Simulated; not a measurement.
**Geometry relaxation, with input and output: Si2H6F2**

Si2H6F2, computed with RKS BHLYP/def2-SVP.

The input holds or restrains some coordinates. It belongs to a series of runs on one base structure; here: pulled along the bonds that form and break, towards end A. Figures and captions count atoms from 1; the log counts them from 0 in places.

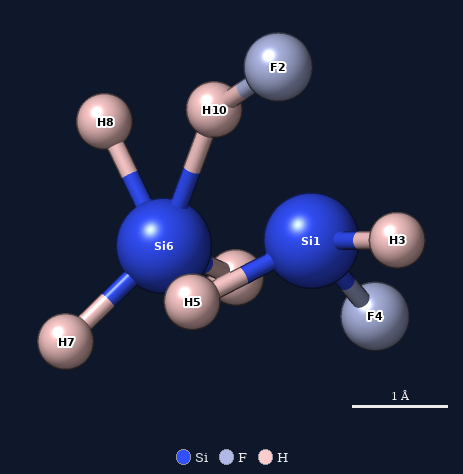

**Figure 1.** The starting structure (ball-and-stick view, seen at a tilt; atoms are numbered from 1 in the order of the input). Bond lengths as drawn: F–H 1.16 Å, F–Si 1.59 Å and H–Si 1.46 to 1.64 Å.

### Results in brief

| quantity | value |
| --- | --- |
| outcome | converged under the restraints of the input |
| total energy | −21277.8152 eV |
| mean-field energy | −21277.8152 eV |
| largest force (length of the vector) at the end, held atoms and coordinates included | 0.624 eV/Å |
| hardware | 2 threads of AMD EPYC (Zen 3), 32 GiB of memory available, shared host |
| wall time | 37 s (CPU time 72 s) |
| peak memory | 0.2 GiB |

### Input file
```yaml
crystal:
  periodic: [false, false, false]
  atoms:
    - { symbol: Si, position_ang: [0.0, 0.0, 0.0] }
    - { symbol: F, position_ang: [0.0, 0.0, 1.94] }
    - { symbol: H, position_ang: [1.3768, 0.0, -0.4862] }
    - { symbol: F, position_ang: [-0.7489, 1.2974, -0.5295] }
    - { symbol: H, position_ang: [-0.6877, -1.1914, -0.4862] }
    - { symbol: Si, position_ang: [-2.3914, 0.0076, 0.7946] }
    - { symbol: H, position_ang: [-3.1821, -0.901, -0.0305] }
    - { symbol: H, position_ang: [-2.4439, -0.4299, 2.1865] }
    - { symbol: H, position_ang: [-2.9358, 1.3582, 0.6889] }
    - { symbol: H, position_ang: [-1.1608, 0.0037, 1.8801] }
basis:
  gaussian: { orbitals: def2-SVP }
hamiltonian:
  xc: { name: BHLYP }
relax:
  f_tol: 0.15
  max_steps: 25
  restrain:
    - { distance: [0, 5], at: 3.42, k: 30.0 }
    - { distance: [9, 1], at: 2.12, k: 30.0 }
    - { distance: [0, 1], at: 1.59, k: 30.0 }
    - { distance: [9, 5], at: 1.46, k: 30.0 }
```

Launched with:
```bash
dft run input.yaml --threads 2 --pin off --max-ram 3072MiB --backend cpu --events-out ev --progress --plain --runs-dir out
```

### What the program printed
```
The last accepted step is kept in [file] (removed where the run ends without a failure and the disk answers)
Engine: dft, x86_64-unknown-linux-gnu
Functional definition: BHLYP
  parameter a = 0.5
  exchange = (1 - a)*b88_x + a*exact_x
  correlation = lyp_c
950 factors; integrals over basis functions are off by at most 5.4e-4 eV
mean field evaluation 1: about -21270.2844 eV, gradient 3.4e1 eV
mean field evaluation 2: about -21269.9949 eV, gradient 3.9e1 eV
mean field evaluation 4: about -21272.2118 eV, gradient 1.0e0 eV
mean field evaluation 8: about -21272.2143 eV, gradient 9.0e-3 eV
mean field -21272.21425533 eV, -781.7394550588 hartree, gradient 6.3e-5 eV, S^2 0.000000; 0 other end points of the search recorded, 0 dependent functions left out
the calculation of the forces begins
reference -21272.21442282 eV, -781.7394612140 hartree; 26, 26 occupied and 68, 68 virtual orbitals, 950 factors
relax step   1: F+E_penalty+E_count = -21272.21425533 eV  Δ(F+E_penalty+E_count) = +0.000e0 eV  max|allowed force component| = 2.634e0 eV/Å  E_restraint = 28.23586377 eV  max|allowed force component, restraints' pulls added| = 3.189e1 eV/Å  Δτ_max = 0.0000 Å  (24 SCF iters, accepted)
  distance Si 0 - Si 5 = 2.5200 Å
  distance H 9 - F 1 = 1.1624 Å
  distance Si 0 - F 1 = 1.9400 Å
  distance H 9 - Si 5 = 1.6409 Å
these checks for a lower state are left out or cut short: starts, cluster_reference, orbital_swaps, neighbouring_geometries, increment
950 factors; integrals over basis functions are off by at most 4.5e-4 eV
mean field evaluation 16: about -21273.0005 eV, gradient 1.5e0 eV
mean field -21273.03012348 eV, -781.7694376603 hartree, gradient 1.3e-5 eV, S^2 0.000000; 0 other end points of the search recorded, 0 dependent functions left out
[... from here on the field's lines of each further geometry are left out, up to the last ...]
relax step   2: F+E_penalty+E_count = -21273.03012348 eV  Δ(F+E_penalty+E_count) = -8.159e-1 eV  max|allowed force component| = 3.840e0 eV/Å  E_restraint = 13.20384861 eV  max|allowed force component, restraints' pulls added| = 2.332e1 eV/Å  Δτ_max = 0.1949 Å  (35 SCF iters, accepted)
relax step   3: F+E_penalty+E_count = -21273.92691896 eV  Δ(F+E_penalty+E_count) = -8.968e-1 eV  max|allowed force component| = 5.212e0 eV/Å  E_restraint = 4.09190210 eV  max|allowed force component, restraints' pulls added| = 1.132e1 eV/Å  Δτ_max = 0.1949 Å  (36 SCF iters, accepted)
relax step   4: F+E_penalty+E_count = -21275.18701692 eV  Δ(F+E_penalty+E_count) = -1.260e0 eV  max|allowed force component| = 4.012e0 eV/Å  E_restraint = 0.43603237 eV  max|allowed force component, restraints' pulls added| = 3.556e0 eV/Å  Δτ_max = 0.1944 Å  (28 SCF iters, accepted)
relax step   5: F+E_penalty+E_count = -21276.22035719 eV  Δ(F+E_penalty+E_count) = -1.033e0 eV  max|allowed force component| = 2.370e0 eV/Å  E_restraint = 0.07785980 eV  max|allowed force component, restraints' pulls added| = 2.370e0 eV/Å  Δτ_max = 0.1950 Å  (28 SCF iters, accepted)
relax step   6: F+E_penalty+E_count = -21276.98720024 eV  Δ(F+E_penalty+E_count) = -7.668e-1 eV  max|allowed force component| = 1.684e0 eV/Å  E_restraint = 0.01813462 eV  max|allowed force component, restraints' pulls added| = 1.684e0 eV/Å  Δτ_max = 0.1975 Å  (28 SCF iters, accepted)
relax step   7: F+E_penalty+E_count = -21277.46208296 eV  Δ(F+E_penalty+E_count) = -4.749e-1 eV  max|allowed force component| = 8.998e-1 eV/Å  E_restraint = 0.00326387 eV  max|allowed force component, restraints' pulls added| = 8.998e-1 eV/Å  Δτ_max = 0.1950 Å  (27 SCF iters, accepted)
relax step   8: F+E_penalty+E_count = -21277.68574903 eV  Δ(F+E_penalty+E_count) = -2.237e-1 eV  max|allowed force component| = 6.088e-1 eV/Å  E_restraint = 0.00583999 eV  max|allowed force component, restraints' pulls added| = 4.030e-1 eV/Å  Δτ_max = 0.1981 Å  (27 SCF iters, accepted)
relax step   9: F+E_penalty+E_count = -21277.77655409 eV  Δ(F+E_penalty+E_count) = -9.081e-2 eV  max|allowed force component| = 6.295e-1 eV/Å  E_restraint = 0.00860181 eV  max|allowed force component, restraints' pulls added| = 2.100e-1 eV/Å  Δτ_max = 0.1996 Å  (27 SCF iters, accepted)
relax step  10: F+E_penalty+E_count = -21277.80246236 eV  Δ(F+E_penalty+E_count) = -2.591e-2 eV  max|allowed force component| = 5.988e-1 eV/Å  E_restraint = 0.00652771 eV  max|allowed force component, restraints' pulls added| = 2.951e-1 eV/Å  Δτ_max = 0.2000 Å  (26 SCF iters, accepted)
the calculation of the forces begins
reference -21277.81515606 eV, -781.9452843643 hartree; 26, 26 occupied and 68, 68 virtual orbitals, 950 factors
relax step  11: F+E_penalty+E_count = -21277.81497661 eV  Δ(F+E_penalty+E_count) = -1.251e-2 eV  max|allowed force component| = 6.140e-1 eV/Å  E_restraint = 0.00776515 eV  max|allowed force component, restraints' pulls added| = 1.150e-1 eV/Å  Δτ_max = 0.1633 Å  (25 SCF iters, accepted)
  distance Si 0 - Si 5 = 3.4355 Å
  distance H 9 - F 1 = 2.1335 Å
  distance Si 0 - F 1 = 1.5971 Å
  distance H 9 - Si 5 = 1.4667 Å
950 factors; integrals over basis functions are off by at most 7.6e-4 eV
mean field evaluation 96: about -21277.8150 eV, gradient 3.4e-3 eV
```

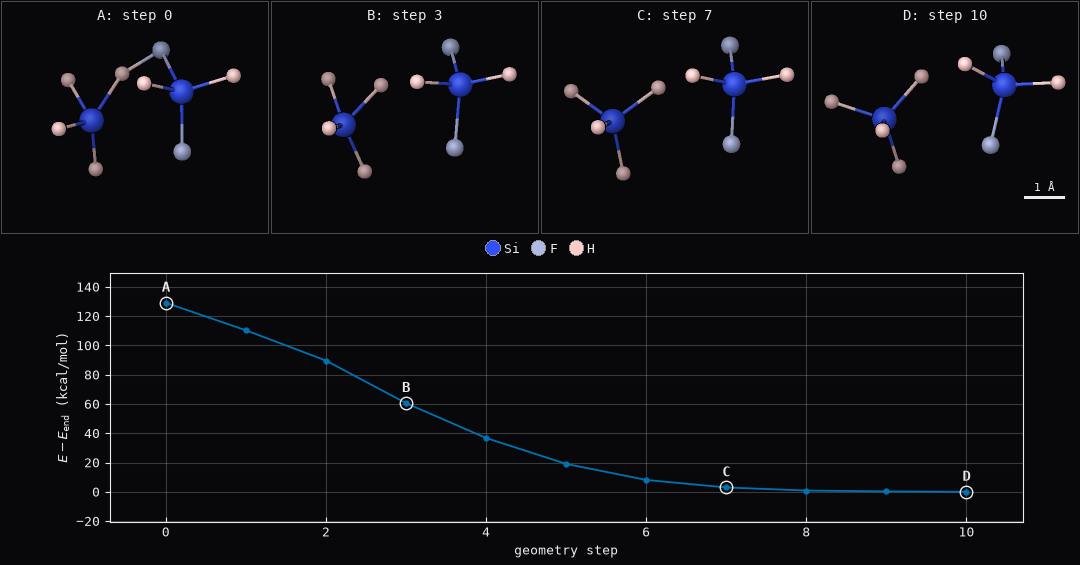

**Figure 2.** Frames of the restrained relaxation (ball-and-stick view, seen at a tilt) above the curves, on which the letters mark them (the first geometry is step 0 here and step 1 in the log).

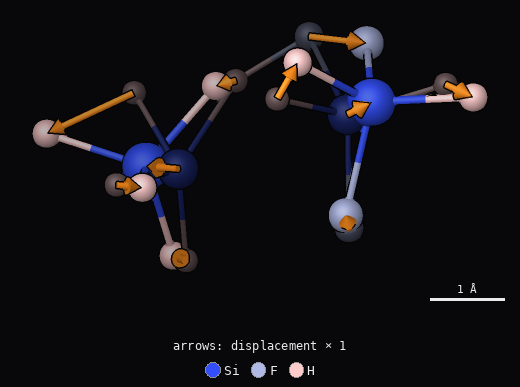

**Figure 3.** Start (faint) and end (solid) with the displacements as orange arrows, at true length (ball-and-stick view, seen at a tilt). The two geometries are laid on each other by the best rigid fit. The atom that moves furthest after the best rigid fit is H8 (1.31 Å). Largest moves by element: H 1.31 Å, F 0.84 Å, Si 0.61 Å. Among the contacts that change: F2–H10 1.162 → 2.133 Å, Si1–F2 1.940 → 1.597 Å, Si6–H10 1.641 → 1.467 Å, Si6–H7 1.460 → 1.480 Å. Among the angles that change: H8–Si6–H10 52.8° → 108.3°, H7–Si6–H10 141.1° → 110.2°, H3–Si1–H5 109.5° → 114.4°. After 10 geometry steps the energy has fallen by 129.2 kcal/mol. The largest force component goes from 2.6 to 0.61 eV/Å. (Atoms are counted from 1 in the order of the input.)

```
mean field -21277.81497661 eV, -781.9452777694 hartree, gradient 2.2e-5 eV, S^2 0.000000; 1 other end points of the search recorded, 0 dependent functions left out
the calculation of the forces begins
reference -21277.81515606 eV, -781.9452843643 hartree; 26, 26 occupied and 68, 68 virtual orbitals, 950 factors
Total energy: -21277.81515606 eV, -781.9452843643 hartree
Atom 0 at     0.372642    -0.068436    -0.111256 Å, force     0.275016    -0.055860    -0.279944 eV/Å
Atom 1 at     0.647823     0.211244     1.436908 Å, force     0.473480     0.113539     0.101553 eV/Å
Atom 2 at     1.624249     0.138053    -0.853462 Å, force    -0.059843     0.020787     0.026891 eV/Å
Atom 3 at    -0.699581     1.018248    -0.610774 Å, force     0.065654     0.012587    -0.018331 eV/Å
Atom 4 at    -0.202894    -1.403260    -0.260023 Å, force     0.023879    -0.056545    -0.050323 eV/Å
Atom 5 at    -2.772552     0.058181     1.265202 Å, force    -0.614000     0.000964     0.112575 eV/Å
Atom 6 at    -2.900534    -0.654019    -0.025608 Å, force     0.008531    -0.002811     0.002815 eV/Å
Atom 7 at    -3.746795    -0.524146     2.217911 Å, force    -0.030192    -0.004178     0.006959 eV/Å
Atom 8 at    -3.071249     1.493677     1.084534 Å, force     0.017545     0.014502     0.002029 eV/Å
Atom 9 at    -1.424910    -0.124944     1.814269 Å, force    -0.160069    -0.042985     0.095775 eV/Å
Dipole moment:     0.230760    -0.230820    -0.214819 e Å
```

### Trajectory as extended XYZ (Å, eV, eV/Å), 10 of the 11 frames kept, from step=1 to step=11
```
10
Properties=species:S:1:pos:R:3:forces:R:3 step=1 energy=-21272.21425
Si    0.0000    0.0000    0.0000   -2.2927  -1.4288   1.8729
F     0.0000    0.0000    1.9400    2.6341   0.0211  -0.4570
H     1.3768    0.0000   -0.4862    0.3585   0.3944   0.7242
F    -0.7489    1.2974   -0.5295    1.1866   2.1562  -1.8919
H    -0.6877   -1.1914   -0.4862    1.1636  -0.7876  -0.6783
Si   -2.3914    0.0076    0.7946   -2.1082   0.6263  -0.3326
H    -3.1821   -0.9010   -0.0305   -0.0399  -0.4579  -0.0616
H    -2.4439   -0.4299    2.1865   -1.2657  -0.3563   1.4068
H    -2.9358    1.3582    0.6889   -0.5063   0.2600   0.2944
H    -1.1608    0.0037    1.8801    0.8699  -0.4275  -0.8770
10
Properties=species:S:1:pos:R:3:forces:R:3 step=2 energy=-21273.03012
Si    0.1175    0.0018    0.0144   -3.8396  -0.6809   3.2624
F     0.1555    0.0003    1.8640    2.8023   0.0403  -3.0338
H     1.4086    0.0057   -0.4858    1.9718   0.3365  -0.2029
F    -0.7116    1.2901   -0.5355    1.3950   0.1767  -0.3546
H    -0.6591   -1.1907   -0.4876    1.1156   0.2826   0.1995
Si   -2.5692    0.0148    0.8739   -0.0224   0.4265   0.8138
H    -3.1930   -0.9132   -0.0353    0.1136  -0.6190  -0.3038
H    -2.4666   -0.4389    2.2215   -2.4270  -0.7803   2.1908
H    -2.9528    1.3760    0.6939   -0.7069   0.8260   0.1802
H    -1.3031   -0.0013    1.8341   -0.4024  -0.0085  -2.7515
10
Properties=species:S:1:pos:R:3:forces:R:3 step=3 energy=-21273.92692
Si    0.2128    0.0006    0.0514   -5.2121  -0.3478   2.3687
F     0.3233    0.0027    1.7650    1.5236   0.0916  -2.8232
H     1.4432    0.0090   -0.4952    2.9738   0.3201  -0.9354
F    -0.6920    1.2735   -0.5238    1.6984  -0.7277   0.4402
H    -0.6468   -1.1779   -0.4762    1.3393   0.7100   0.6305
Si   -2.6959    0.0190    0.9406   -0.1151   0.2130   0.3288
H    -3.1876   -0.9207   -0.0404    0.2959  -0.4820  -0.2949
H    -2.5077   -0.4523    2.2545   -2.9680  -1.0599   2.6451
H    -2.9614    1.3889    0.6951   -0.7104   1.0074   0.1229
H    -1.4617    0.0019    1.7867    1.1746   0.2752  -2.4827
10
Properties=species:S:1:pos:R:3:forces:R:3 step=4 energy=-21275.18702
Si    0.2798   -0.0154    0.0572   -4.0123   0.0292  -0.6122
F     0.4778    0.0058    1.6470    0.7346   0.0930  -0.0953
H     1.5266    0.0190   -0.5323    1.9584   0.2269  -0.7922
F    -0.6434    1.2510   -0.4987    1.4745  -0.7479   0.5938
H    -0.6035   -1.1567   -0.4475    1.1339   0.4137   0.5784
Si   -2.8548    0.0221    1.0239    0.6556  -0.0459   0.2272
H    -3.1684   -0.9305   -0.0491    0.1914  -0.0753   0.0733
H    -2.6522   -0.4894    2.3461   -2.8080  -0.7191   1.8010
H    -2.9903    1.4178    0.7018   -0.7625   0.5787   0.1670
H    -1.5455    0.0209    1.7093    1.4345   0.2467  -1.9409
10
Properties=species:S:1:pos:R:3:forces:R:3 step=5 energy=-21276.22036
Si    0.2941   -0.0254    0.0334   -2.0172   0.1958  -0.6200
F     0.5598    0.0066    1.6088    0.4253   0.0533   0.1261
H     1.5786    0.0282   -0.5667    0.9754   0.1124  -0.5014
F    -0.5918    1.2511   -0.4843    0.9206  -0.3974   0.3634
H    -0.5564   -1.1595   -0.4269    0.6853   0.0453   0.3259
Si   -2.9034    0.0221    1.0714    1.5682  -0.1366   0.5527
H    -3.1613   -0.9265   -0.0330   -0.0501   0.0469   0.2026
H    -2.8279   -0.5159    2.4264   -2.3698  -0.2742   0.8049
H    -3.0423    1.4295    0.7220   -0.8390   0.2576   0.2043
H    -1.5232    0.0346    1.6068    0.7014   0.0969  -1.4586
10
Properties=species:S:1:pos:R:3:forces:R:3 step=7 energy=-21277.46208
Si    0.3481   -0.0259   -0.0141    0.1262  -0.0721  -0.2809
F     0.6785    0.0094    1.5544    0.1204   0.0455   0.0314
H     1.6626    0.0379   -0.6396    0.1483   0.0191  -0.2552
F    -0.4975    1.2610   -0.4736    0.1966   0.1264   0.0606
H    -0.4593   -1.1848   -0.4042    0.2434  -0.1264   0.0835
Si   -2.8613    0.0210    1.1501    0.3384  -0.0535   0.5298
H    -3.1905   -0.9042    0.0336   -0.0156   0.0809   0.1991
H    -3.2115   -0.5182    2.4970   -0.8998   0.2121  -0.3091
H    -3.2055    1.4190    0.7913   -0.3642  -0.2019   0.2539
H    -1.4375    0.0293    1.4628    0.1063  -0.0300  -0.3131
10
Properties=species:S:1:pos:R:3:forces:R:3 step=8 energy=-21277.68575
Si    0.3792   -0.0247   -0.0384    0.4969  -0.0993  -0.4768
F     0.7195    0.0144    1.5237    0.1277   0.0577   0.1760
H     1.6886    0.0392   -0.6931    0.0060   0.0126  -0.1574
F    -0.4577    1.2722   -0.4771    0.0505   0.0600   0.0610
H    -0.4051   -1.2067   -0.3999    0.1065  -0.0497   0.0494
Si   -2.8317    0.0199    1.1856   -0.6088  -0.0270   0.5108
H    -3.1809   -0.8949    0.0699    0.0855   0.0367   0.0795
H    -3.4061   -0.4879    2.4762   -0.1850   0.1886  -0.4030
H    -3.2768    1.3964    0.8483   -0.0312  -0.1579   0.1316
H    -1.4027    0.0166    1.4624   -0.0483  -0.0217   0.0288
10
Properties=species:S:1:pos:R:3:forces:R:3 step=9 energy=-21277.77655
Si    0.3844   -0.0464   -0.0668    0.3590  -0.0189  -0.3190
F     0.7328    0.0728    1.4892    0.3328   0.0293   0.1124
H     1.6535    0.0573   -0.8003   -0.0550  -0.0213  -0.0188
F    -0.5279    1.2071   -0.4805    0.0108   0.0413  -0.0505
H    -0.3718   -1.2720   -0.3226    0.1105  -0.0506  -0.0349
Si   -2.8047    0.0335    1.2159   -0.6295  -0.0159   0.3119
H    -3.0329   -0.8181    0.0246    0.0399   0.0128   0.0295
H    -3.5741   -0.5144    2.3717   -0.0075   0.0786  -0.2100
H    -3.2378    1.4171    0.9210    0.0051  -0.0298   0.0399
H    -1.3953    0.0078    1.6056   -0.1660  -0.0256   0.1393
10
Properties=species:S:1:pos:R:3:forces:R:3 step=10 energy=-21277.80246
Si    0.3614   -0.0906   -0.0940    0.5988   0.0410  -0.5835
F     0.6903    0.0920    1.4574    0.2511  -0.0401   0.1750
H     1.6128    0.1364   -0.8174    0.1065  -0.0373  -0.0589
F    -0.6346    1.0801   -0.5521   -0.1599  -0.0117   0.0774
H    -0.2309   -1.3986   -0.3867   -0.0653   0.0485   0.1729
Si   -2.7860    0.0709    1.2661   -0.5915   0.0309   0.0707
H    -2.8792   -0.7224    0.0162    0.0306   0.0335   0.0505
H    -3.6982   -0.5273    2.2706    0.0057  -0.0004  -0.0138
H    -3.1932    1.4676    1.0063    0.0010   0.0019  -0.0031
H    -1.4163    0.0365    1.7912   -0.1770  -0.0661   0.1128
10
Properties=species:S:1:pos:R:3:forces:R:3 step=11 energy=-21277.81498
Si    0.3726   -0.0684   -0.1113    0.2750  -0.0559  -0.2799
F     0.6478    0.2112    1.4369    0.4735   0.1135   0.1016
H     1.6242    0.1381   -0.8535   -0.0598   0.0208   0.0269
F    -0.6996    1.0182   -0.6108    0.0657   0.0126  -0.0183
H    -0.2029   -1.4033   -0.2600    0.0239  -0.0565  -0.0503
Si   -2.7726    0.0582    1.2652   -0.6140   0.0010   0.1126
H    -2.9005   -0.6540   -0.0256    0.0085  -0.0028   0.0028
H    -3.7468   -0.5241    2.2179   -0.0302  -0.0042   0.0070
H    -3.0712    1.4937    1.0845    0.0175   0.0145   0.0020
H    -1.4249   -0.1249    1.8143   -0.1601  -0.0430   0.0958
```
